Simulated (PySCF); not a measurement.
Input

```
{"job": {"kind": "nmr", "xc": "PBE0", "basis": "pcSseg-1"}, "charge": 0, "multiplicity": 1}
B      2.805697     0.742387    -0.709936
S      2.128599    -0.826430    -0.362933
C      1.083743    -0.537977     1.126640
C     -0.210038     0.189265     0.796706
C     -1.136518    -0.641867    -0.087133
C     -2.413166     0.113892    -0.432048
H      2.561455     1.657699    -0.026421
H      3.507718     0.821807    -1.638094
H      1.683707     0.027562     1.837926
H      0.878546    -1.527453     1.533498
H     -0.718587     0.428039     1.735202
H      0.021614     1.132448     0.294887
H     -0.608772    -0.908947    -1.004963
H     -1.390177    -1.569731     0.430245
H     -3.062889    -0.497718    -1.052898
H     -2.182825     1.028036    -0.974896
H     -2.955105     0.381019     0.472693
```

Command:

```sh
OMP_NUM_THREADS=1 python probes_run.py task.json out
```

Geometry: GFN2-xTB.

Level of theory: PBE0/pcSseg-1, SCF density, gas phase, non-relativistic (PySCF 2.14.0).

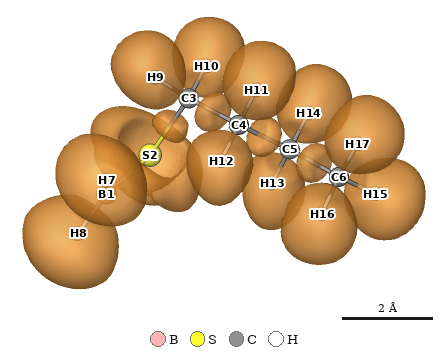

C₄H₁₁BS (SMILES BSCCCC). Isosurface of the ELF at 0.8 (orange), seen at a tilt. Core shells and regions of very low density are left out.

Where are the electrons localised?

The surface consists of three regions between bonded C–C atoms (shared pairs), one region between bonded C–S atoms (shared pairs), eleven regions around hydrogen nuclei and one region on S in which the atom's valence shell and bonds are merged. Profiles from the grid: C–C (1.52 Å): the ELF peaks at about 0.95 between the atoms, as expected for a shared electron pair. B–S (1.74 Å): the ELF peaks at about 0.95 between the atoms, as expected for localised, covalent bonding.

The PBE0/pcSseg-1 NMR shielding run behind this (17 atoms in its input) needed 55 s of wall time on one thread of AMD EPYC, with a peak memory of 0.75 GiB. The host was shared with other jobs, which can slow a run.
